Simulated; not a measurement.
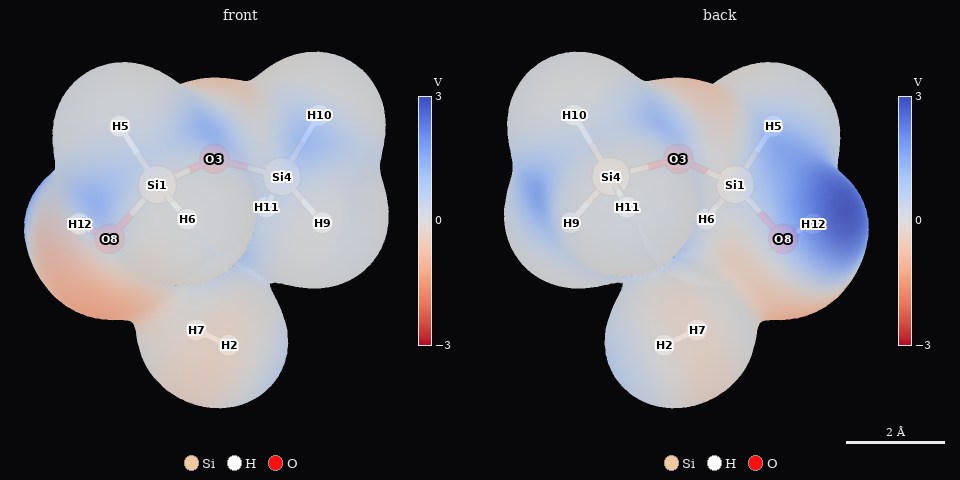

Figure 1: H₆O₂Si₂···H₂. The molecular electrostatic potential painted on the density surface at 0.002 e/bohr³, seen from the front and from behind; red is negative and blue positive.

The product side of a reaction path; geometry: PBE0-D4/def2-TZVP.

Level of theory: RKS PBE0-D4/def2-TZVPP.

```xyz
12

Si    0.3542    0.5166    1.4265
H     1.0373    1.0023   -2.4100
O    -0.6625   -0.5354    0.7098
Si   -1.4828   -0.9238   -0.6529
H     0.3488    0.1810    2.8705
H    -0.0831    1.9043    1.1615
H     1.4202    0.9178   -1.7737
O     1.8744    0.4263    0.8176
H    -1.9182    0.3065   -1.3641
H    -2.6721   -1.7212   -0.2654
H    -0.6188   -1.7309   -1.5512
H     2.4028   -0.3437    1.0315
```

> Describe the electrostatic potential map.

The most negative region (about −1.1 V) lies over O8, the most positive (about +2.7 V) over H12. O8 is a likely acceptor of a hydrogen bond.

Timing: the PBE0-D4/def2-TZVPP run behind this (12 atoms in its input) took 5.5 s of wall time on 4 threads of Intel Xeon at 2.5 GHz. Launch command: `dft run in.yaml --threads 4 --pin off --events-out ev --progress --plain --max-ram 9574MiB`. The host was shared, and the program was a development build.
